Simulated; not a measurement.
# Simulated STM of honeycomb InSb on Pd(111), part 2 of 3

Aim: Tersoff-Hamann images and vacuum spectra of honeycomb InSb on Pd(111).

Plane-wave DFT, PBE-D3(BJ), built-in PAW (the session's first sound run).

So far, work function, upper face (eV): step 2 (relaxing the slab) 4.17.

## Step 3: Images and spectra

This step: plane-wave DFT, PBE-D3(BJ), built-in PAW; Tersoff-Hamann images.

In the Tersoff-Hamann model the current follows the density of the states between the Fermi level and the bias, at the tip's place. That density is a faint tail, so the mesh is dense, empty bands are added and converged tightly, and narrow windows give the spectrum.

input.yaml reads:

```yaml
crystal:
  lattice:
    - [4.65, 0.0, 0.0]
    - [-2.325, 4.0270181276, 0.0]
    - [0.0, 0.0, 26.7876776414]
  atoms:
    - { symbol: Pd, position: [0.0, 0.0, 0.3173100749] }
    - { symbol: Pd, position: [0.3333333333, 0.6666666667, 0.3173100749] }
    - { symbol: Pd, position: [0.6666666667, 0.3333333333, 0.3173100749] }
    - { symbol: Pd, position: [0.0, 0.33333333, 0.4011505846] }
    - { symbol: Pd, position: [0.33333333, 0.0, 0.4011505846] }
    - { symbol: Pd, position: [0.66666667, 0.66666667, 0.4011505846] }
    - { symbol: Pd, position: [-0.0066625758, 0.6663567468, 0.4872515374] }
    - { symbol: Pd, position: [0.3336432532, 0.3269806773, 0.4872515374] }
    - { symbol: Pd, position: [0.6730193227, 0.0066625758, 0.4872515374] }
    - { symbol: Pd, position: [0.0, 0.0, 0.5786053966] }
    - { symbol: Pd, position: [0.3333333333, 0.6666666667, 0.5671045847] }
    - { symbol: Pd, position: [0.6666666667, 0.3333333333, 0.5820206657] }
    - { symbol: Sb, position: [0.6666666667, 0.3333333333, 0.683373911] }
    - { symbol: In, position: [0.3333333333, 0.6666666667, 0.6625106242] }
kpoints:
  mp_grid: { grid: [18, 18, 1] }
hamiltonian:
  xc: pbe
  dispersion: d3bj
scf:
  occupations: { method: fermi_dirac, width: 0.05 }
  convergence: { dr2_threshold: 1.0e-09 }
  n_extra_bands: 28
efield:
  axis: 3
  dipole_correction: true
  ramp_position: 0.97
  ramp_width: 0.06
output:
  band_densities:
    - { e_range: [-0.05, 0] }
    - { e_range: [-0.4, 0] }
    - { e_range: [-1.2, 0] }
    - { e_range: [0, 0.05] }
    - { e_range: [0, 0.4] }
    - { e_range: [0, 1.2] }
    - { e_range: [-2.0, -1.8] }
    - { e_range: [-1.8, -1.6] }
    - { e_range: [-1.6, -1.4] }
    - { e_range: [-1.4, -1.2] }
    - { e_range: [-1.2, -1.0] }
    - { e_range: [-1.0, -0.8] }
    - { e_range: [-0.8, -0.6] }
    - { e_range: [-0.6, -0.4] }
    - { e_range: [-0.4, -0.2] }
    - { e_range: [-0.2, 0.0] }
    - { e_range: [0.0, 0.2] }
    - { e_range: [0.2, 0.4] }
    - { e_range: [0.4, 0.6] }
    - { e_range: [0.6, 0.8] }
    - { e_range: [0.8, 1.0] }
    - { e_range: [1.0, 1.2] }
    - { e_range: [1.2, 1.4] }
    - { e_range: [1.4, 1.6] }
    - { e_range: [1.6, 1.8] }
    - { e_range: [1.8, 2.0] }
  band_residual_tolerance: 0.0001
  dos: { projected: true, e_range: [-5, 4] }
  write_potential: true
  write_density: true
  volumetric_format: npy
```

Command:

```console
$ dft run input.yaml --threads 4 --pin off --max-ram 12288MiB --backend cpu --events-out ev --progress --plain --runs-dir out
```

Numbers of over 12 decimals in the logs are rounded to 6 here.

Log:

```text
[...]
Crystal: 14 atoms, lattice volume = 501.616 Å³
Basis set: ecut = 420 eV, 9863 PW (Γ)
Bands: 150, of which v1, the nominal top of the filled ones, is band 122 counted from 1 (121 counted from 0)
Symmetry: 3 space group operations
[...]
k-points: 56 of 324 (time reversal used)
[...]
SCF iter   1: F=—  HF=-95761.841883 eV  |F-HF|=—  |Δ(HF+E_count)|=         —  Δρ=1.07e-2  dr2=6.01e0  ethr=1.77e-3  p=0.127 e·Å  D=4.59e-2 V/Å  ΔV_dip=-1.23 eV  dr2_dipole=1.11e0  V_vac-E_F(+/−)=3.75/4.98 eV  ⟨swp⟩=8.6  Hψ=38529  notcnv=0  defer=453
[...]
SCF iter  14: F=-95761.687303 eV  HF=-95761.687303 eV  |F-HF|=2.76e-10  |Δ(HF+E_count)|=  1.31e-10  Δρ=2.36e-7  dr2=4.87e-10  ethr=1.00e-12  p=0.115 e·Å  D=4.13e-2 V/Å  ΔV_dip=-1.11 eV  dr2_dipole=4.19e-12  V_vac-E_F(+/−)=4.18/5.29 eV  ⟨swp⟩=20.4  Hψ=35572  notcnv=0
SCF 1 converged in 14 iterations: F = -95761.687303 eV  dr2 = 4.87e-10
[...]
WARN: The output density's exchange-correlation potential varies sharply where the density is thin. Do not read a vacuum level from v_tot or v_xc, or from such a field of the output density. On a cell that repeats whose density bears no net charge and no dipole along the vacuum's axis use v_es (v_loc + v_h of the components); under efield.dipole_correction with no amplitude use v_es + v_field, which holds any externa [...]
SCF converged after 14 iterations
Free energy (F): -95761.687303 eV
[...]
Internal energy: -95761.504391 eV  (E = F + TS)
E sigma→0 (E₀):  -95761.595847 eV
Entropy (-TS):   -0.182912 eV (-13.065 meV/atom)
Fermi energy:    5.560280 eV
Dipole field:    D = 0.041324 V/Å  (p = 0.114555 e·Å, saw-weighted, corrected)
Work function:   Φ+ = 4.1793 eV   Φ− = 5.2863 eV
[...]
--- Band table (eV; the first three rows and the last of 56) ---
  k-point 0: bands = [... 118 lower, 5.1943, 5.2339, 5.2339, 5.3509, 5.3509, 5.4461, 5.4461, 5.9238, ... 24 higher]
  k-point 1: bands = [... 118 lower, 5.1861, 5.2315, 5.2538, 5.3272, 5.3839, 5.4169, 5.4553, 6.2303, ... 24 higher]
  k-point 2: bands = [... 118 lower, 5.1724, 5.2345, 5.3109, 5.3697, 5.4356, 5.5155, 5.5297, 6.7094, ... 24 higher]
  k-point 55: bands = [... 118 lower, 5.1322, 5.1621, 5.1746, 5.1770, 5.2690, 5.4047, 5.4516, 5.5073, ... 24 higher]
--- Band densities, each state counted as filled ---
  window                                       electrons  max residual (eV)  cut levels
  e_range: [-0.05, 0]                           1.160494             4.5e-6           0
  e_range: [-0.4, 0]                           11.141975             4.5e-6           0
  e_range: [-1.2, 0]                           31.037037             4.5e-6           0
  e_range: [0, 0.05]                            0.555556             5.4e-6           0
  e_range: [0, 0.4]                             5.092593             1.3e-5           0
  e_range: [0, 1.2]                             8.111111             4.8e-5           0
  e_range: [-2, -1.8]                           4.672840             1.8e-6           0
  e_range: [-1.8, -1.6]                         4.074074             1.7e-6           0
  e_range: [-1.6, -1.4]                         4.827160             1.6e-6           0
  e_range: [-1.4, -1.2]                         4.753086             1.5e-6           0
  e_range: [-1.2, -1]                           5.444444             1.5e-6           0
  e_range: [-1, -0.8]                           5.518519             2.1e-6           0
  e_range: [-0.8, -0.6]                         4.117284             2.3e-6           0
  e_range: [-0.6, -0.4]                         4.814815             2.3e-6           0
  e_range: [-0.4, -0.2]                         5.265432             2.3e-6           0
  e_range: [-0.2, 0]                            5.876543             4.5e-6           0
  e_range: [0, 0.2]                             3.907407             8.3e-6           0
  e_range: [0.2, 0.4]                           1.185185             1.3e-5           0
  e_range: [0.4, 0.6]                           0.648148             3.7e-5           0
  e_range: [0.6, 0.8]                           0.685185             4.4e-5           0
  e_range: [0.8, 1]                             1.092593             4.7e-5           0
  e_range: [1, 1.2]                             0.592593             4.8e-5           0
  e_range: [1.2, 1.4]                           0.462963             1.7e-5           0
  e_range: [1.4, 1.6]                           0.962963             3.4e-5           0
  e_range: [1.6, 1.8]                           1.197531             4.0e-5           0
  e_range: [1.8, 2]                             1.148148             2.3e-5           0
```

Elapsed: 3.7 min, on 4 threads of Arm Neoverse V2, shared host; peak memory 4.6 GiB.

Reading the cycles: dr2 is the Hartree energy of the density residual (eV), the measure of convergence; HF is the Harris–Foulkes estimate of the energy, which meets the free energy F at convergence.

This step gave:

| Property | Result |
| --- | --- |
| energy at zero smearing | -95761.5958 eV |
| work function, upper face | 4.179 eV |
| work function, lower face | 5.286 eV |
| dipole along the normal | 0.1146 e·Å |
| decay constant at -0.05 V | 1.157 Å⁻¹ |
| decay constant at -0.4 V | 1.150 Å⁻¹ |
| decay constant at -1.2 V | 1.199 Å⁻¹ |
| decay constant at +0.05 V | 1.203 Å⁻¹ |
| decay constant at +0.4 V | 1.122 Å⁻¹ |
| decay constant at +1.2 V | 1.055 Å⁻¹ |
| step between the vacuum levels | -1.107 eV |

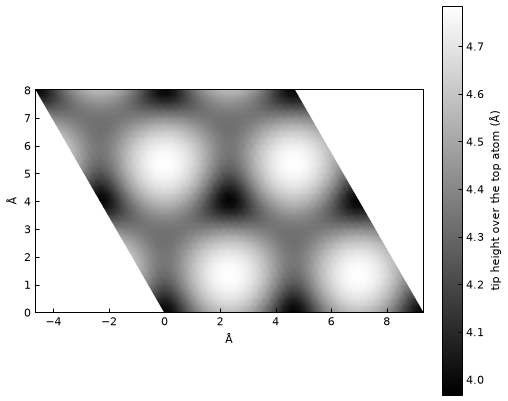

Tip height over the top atom over a1 and a2. Constant current at the density 3.356e-07 e/Å^3, sample bias +0.05 V. The cell is repeated, with its origin at the lower left corner.

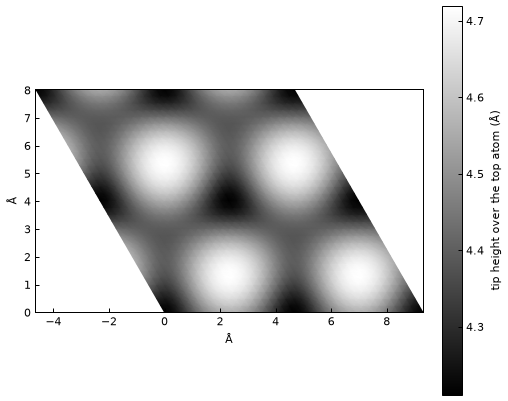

Tip height over the top atom over a1 and a2. Constant current at the density 5.177e-07 e/Å^3, sample bias -0.05 V. The cell is repeated, with its origin at the lower left corner.

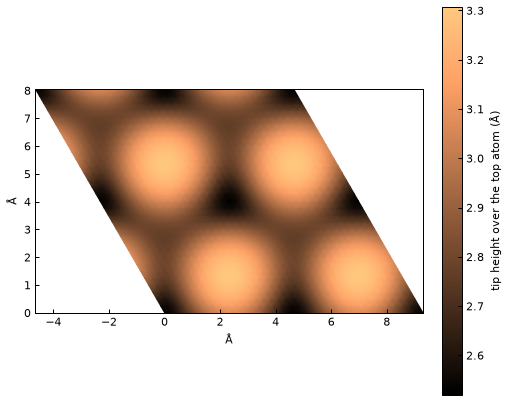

Tip height over the top atom over a1 and a2. Constant current at the density 8.029e-05 e/Å^3, sample bias -0.4 V. The cell is repeated, with its origin at the lower left corner.

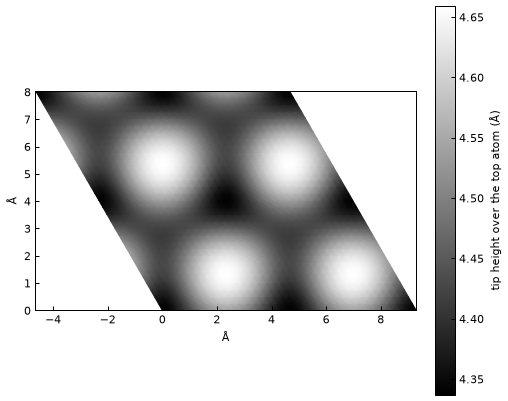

Tip height over the top atom over a1 and a2. Constant current at the density 4.646e-06 e/Å^3, sample bias -1.2 V. The cell is repeated, with its origin at the lower left corner.

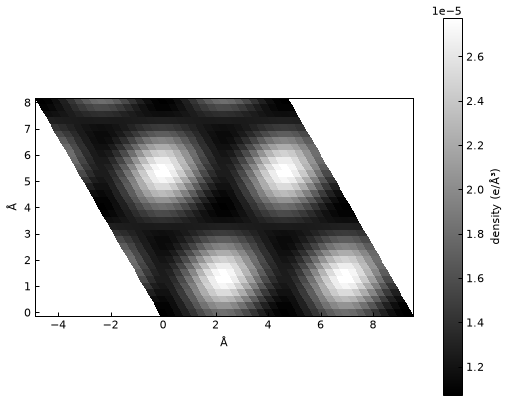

Density over a1 and a2. Constant height 4.5 Å over the top atom, sample bias +1.2 V. The cell is repeated, with its origin at the lower left corner.

The local density of states 4 A over the top atom by energy, zero at the Fermi level; values in e/(Å³ eV):

```csv
energy (eV),mean over the cell,over In (atom 14),over Sb (atom 13)
-1.90,8.3e-6,7.3e-6,1.2e-5
-1.70,7.1e-6,6.0e-6,1.0e-5
-1.50,8.3e-6,4.6e-6,1.6e-5
-1.30,7.3e-6,3.7e-6,1.6e-5
-1.10,7.0e-6,5.4e-6,1.3e-5
-0.90,7.4e-6,6.4e-6,1.1e-5
-0.70,1.1e-5,7.6e-6,1.7e-5
-0.50,1.1e-5,9.1e-6,1.6e-5
-0.30,1.7e-5,1.3e-5,2.6e-5
-0.10,2.5e-5,1.8e-5,4.5e-5
-0.03,3.3e-5,2.4e-5,6.4e-5
0.03,2.3e-5,1.4e-5,5.2e-5
0.10,2.4e-5,1.6e-5,4.9e-5
0.30,2.8e-5,1.7e-5,5.8e-5
0.50,3.2e-5,2.4e-5,5.2e-5
0.70,3.5e-5,2.9e-5,5.6e-5
0.90,7.4e-5,3.9e-5,1.6e-4
1.10,4.2e-5,2.6e-5,7.9e-5
1.30,3.3e-5,1.8e-5,6.2e-5
1.50,9.7e-5,8.1e-5,1.1e-4
1.70,1.4e-4,1.2e-4,1.7e-4
1.90,1.4e-4,1.1e-4,2.1e-4
```

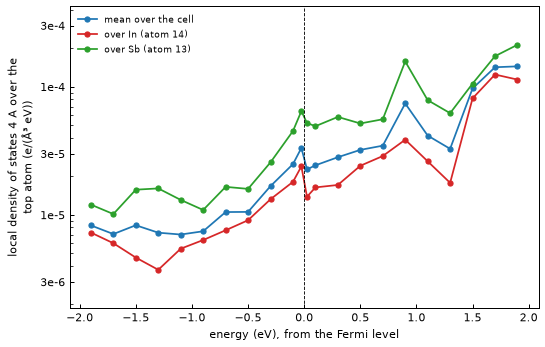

Local density of states 4 A over the top atom, plotted against energy.

States from -0.4 to 0 eV. Planar mean of the window's density against height over the top atom:

```csv
height over the top atom (Å),planar mean of the window's density (e/Å³)
1.50,0.00180
1.75,0.00113
2.00,6.8e-4
2.25,4.1e-4
2.50,2.4e-4
2.75,1.4e-4
3.00,8.0e-5
3.25,4.6e-5
3.50,2.6e-5
3.75,1.5e-5
4.00,8.3e-6
4.25,4.7e-6
4.50,2.6e-6
4.75,1.5e-6
5.00,8.1e-7
5.25,4.5e-7
5.50,2.5e-7
5.75,1.4e-7
6.00,7.7e-8
6.25,4.3e-8
6.50,2.4e-8
6.75,1.3e-8
```

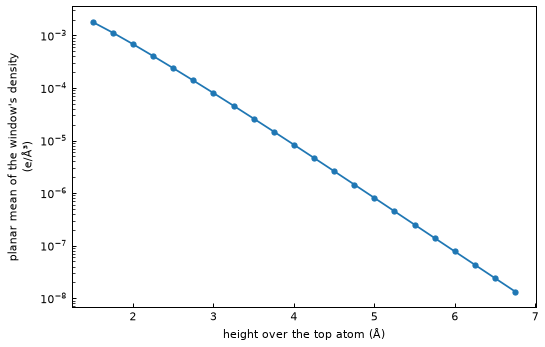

Planar mean of the window's density against height over the top atom.

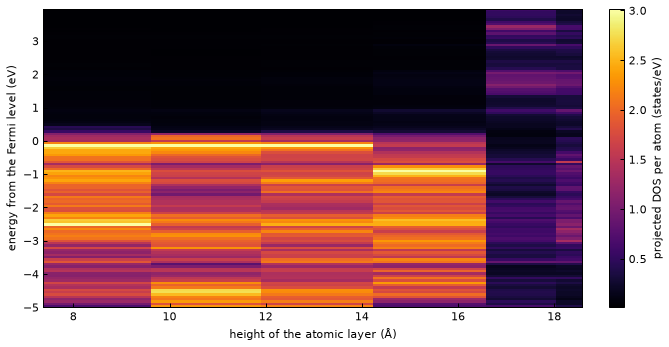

Projected DOS per atom over height of the atomic layer and energy from the Fermi level. Layers: Pd3 Pd3 Pd3 Pd3 In Sb from below.

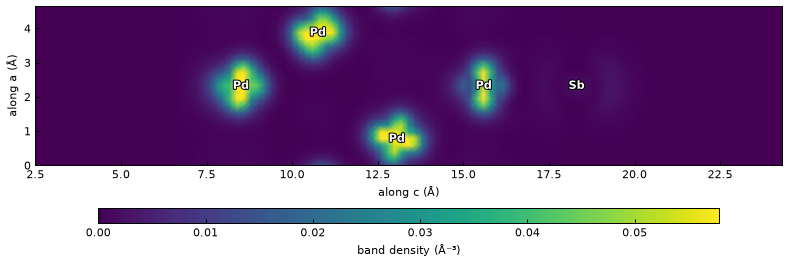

Band density in the ca plane at fractional y = 0.327, with atoms of Pd and Sb within 0.2 Å of it. The map starts off the cell's origin, so that atoms lie inside it. The far vacuum is left out of the map.

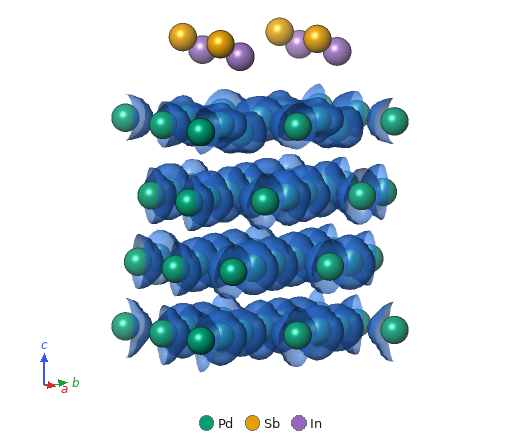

Surface of band density = 0.01 Å⁻³, which holds about 70 % of the integral of its size. 2×2×1 cells are drawn.

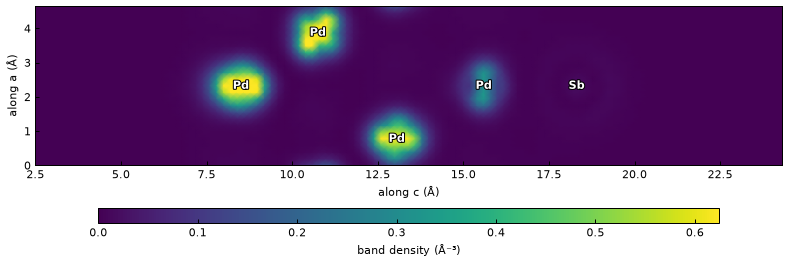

Band density in the ca plane at fractional y = 0.327, with atoms of Pd and Sb within 0.2 Å of it. The map starts off the cell's origin, so that atoms lie inside it. The far vacuum is left out of the map.

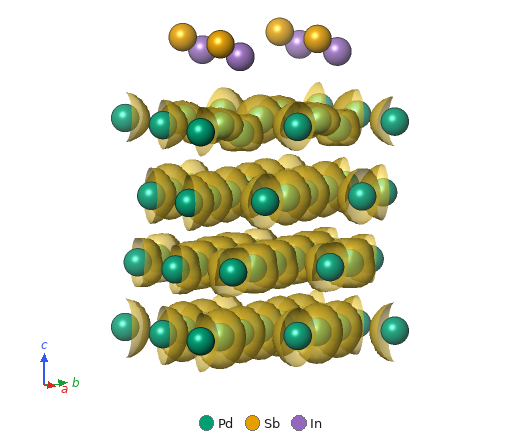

Surface of band density = 0.1 Å⁻³, which holds about 70 % of the integral of its size. 2×2×1 cells are drawn.

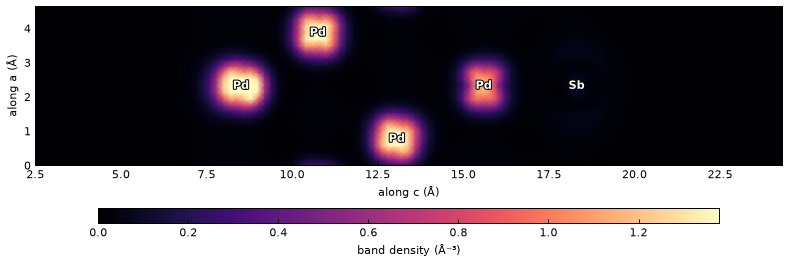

Band density in the ca plane at fractional y = 0.327, with atoms of Pd and Sb within 0.2 Å of it. The map starts off the cell's origin, so that atoms lie inside it. The far vacuum is left out of the map.

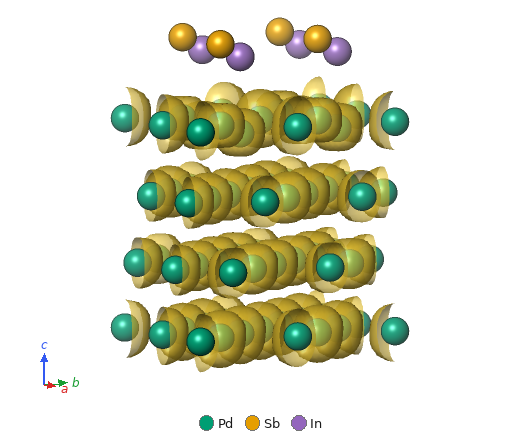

Surface of band density = 0.23 Å⁻³, which holds about 70 % of the integral of its size. 2×2×1 cells are drawn.

By hand: a state at energy E under a flat barrier decays with κ = 0.512 √(barrier in eV) Å⁻¹. For the window at +0.05 V the mean barrier is 4.18 − (+0.03) = 4.15 eV, so κ = 1.04 Å⁻¹ for states at the zone centre; the fit gives 1.20 Å⁻¹. It is larger, as for states with momentum along the surface, which decay faster.

Over the biases and setpoints the corrugation runs from 0.32 to 1.9 Å.

## Step 4: Another functional: hamiltonian.xc = "rpbe"

This step: plane-wave DFT, RPBE, built-in PAW; Tersoff-Hamann images, but for the change named below.

The geometry is kept and the functional is RPBE; other changes against the main runs: but for the change named below files and no dispersion term, which doesn't act on the electrons.

input.yaml, the sections that differ from step 3:

```yaml
hamiltonian:
  xc: rpbe
output:
  band_densities: [{ e_range: [-0.4, 0] }, { e_range: [0, 0.4] }]
  write_potential: true
  write_density: true
  volumetric_format: npy
# crystal, kpoints, scf, efield: as in step 3
```

Log:

```text
[...]
Crystal: 14 atoms, lattice volume = 501.616 Å³
Basis set: ecut = 420 eV, 9863 PW (Γ)
Bands: 150, of which v1, the nominal top of the filled ones, is band 122 counted from 1 (121 counted from 0)
Symmetry: 3 space group operations
[...]
k-points: 56 of 324 (time reversal used)
[...]
SCF iter   1: F=—  HF=-95864.212092 eV  |F-HF|=—  |Δ(HF+E_count)|=         —  Δρ=1.09e-2  dr2=5.29e0  ethr=1.77e-3  p=0.127 e·Å  D=4.59e-2 V/Å  ΔV_dip=-1.23 eV  dr2_dipole=9.61e-1  V_vac-E_F(+/−)=3.70/4.93 eV  ⟨swp⟩=8.6  Hψ=38520  notcnv=0  defer=423
[...]
SCF iter  14: F=-95864.061689 eV  HF=-95864.061689 eV  |F-HF|=4.22e-10  |Δ(HF+E_count)|=  3.49e-10  Δρ=2.11e-7  dr2=3.79e-10  ethr=1.00e-12  p=0.106 e·Å  D=3.84e-2 V/Å  ΔV_dip=-1.03 eV  dr2_dipole=7.73e-12  V_vac-E_F(+/−)=4.07/5.10 eV  ⟨swp⟩=15.8  Hψ=34148  notcnv=0
SCF 1 converged in 14 iterations: F = -95864.061689 eV  dr2 = 3.79e-10
[...]
SCF converged after 14 iterations
Free energy (F): -95864.061689 eV
[...]
Internal energy: -95863.879803 eV  (E = F + TS)
E sigma→0 (E₀):  -95863.970746 eV
Entropy (-TS):   -0.181886 eV (-12.992 meV/atom)
Fermi energy:    5.691935 eV
Dipole field:    D = 0.038358 V/Å  (p = 0.106334 e·Å, saw-weighted, corrected)
Work function:   Φ+ = 4.0687 eV   Φ− = 5.0962 eV
[...]
--- Band table (eV; the first three rows and the last of 56) ---
  k-point 0: bands = [... 118 lower, 5.3235, 5.3601, 5.3601, 5.4800, 5.4800, 5.5735, 5.5735, 6.0976, ... 24 higher]
  k-point 1: bands = [... 118 lower, 5.3125, 5.3602, 5.3831, 5.4591, 5.5133, 5.5486, 5.5835, 6.3945, ... 24 higher]
  k-point 2: bands = [... 118 lower, 5.3021, 5.3646, 5.4406, 5.5018, 5.5655, 5.6478, 5.6608, 6.8695, ... 24 higher]
  k-point 55: bands = [... 118 lower, 5.2644, 5.2963, 5.3084, 5.3158, 5.4017, 5.5466, 5.5795, 5.6409, ... 24 higher]
--- Band densities, each state counted as filled ---
  window                                       electrons  max residual (eV)  cut levels
  e_range: [-0.4, 0]                           11.024691             2.9e-6           0
  e_range: [0, 0.4]                             5.160494             1.8e-5           0
```

The job ended after 3.4 min (4 threads; peak memory 4.5 GiB; 13 min of CPU time).

This step gave:

```
energy at zero smearing        : -95863.9707 eV
work function, upper face      : 4.069 eV
work function, lower face      : 5.096 eV
dipole along the normal        : 0.1063 e·Å
decay constant at -0.4 V       : 1.128 Å⁻¹
decay constant at +0.4 V       : 1.102 Å⁻¹
step between the vacuum levels : -1.028 eV
```

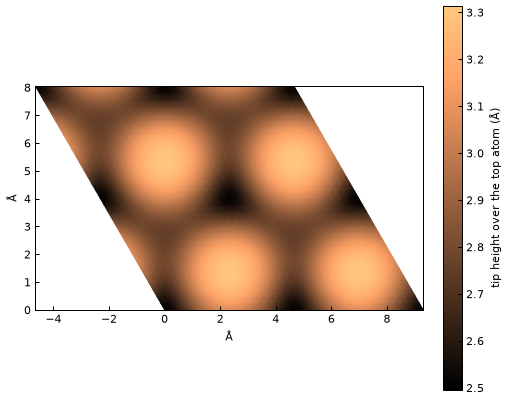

Tip height over the top atom over a1 and a2. Constant current at the density 8.538e-05 e/Å^3, sample bias -0.4 V. The cell is repeated, with its origin at the lower left corner.

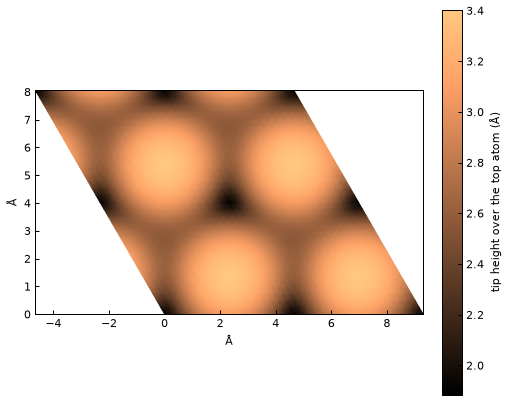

Tip height over the top atom over a1 and a2. Constant current at the density 1.080e-04 e/Å^3, sample bias +0.4 V. The cell is repeated, with its origin at the lower left corner.

The work function comes to 4.07 eV, -0.11 eV from the first level.

[end of part 2 of 3]

[Logs are printed without paths, hosts, clocks, repeated set-up lines and the standing remarks that a program may print on its own settings, such as how far it seeks lower states.]

[Hosts, paths, dates, database ids (printed as entryN), source tags and the programs' standing remarks are cut or masked in the printed files.]
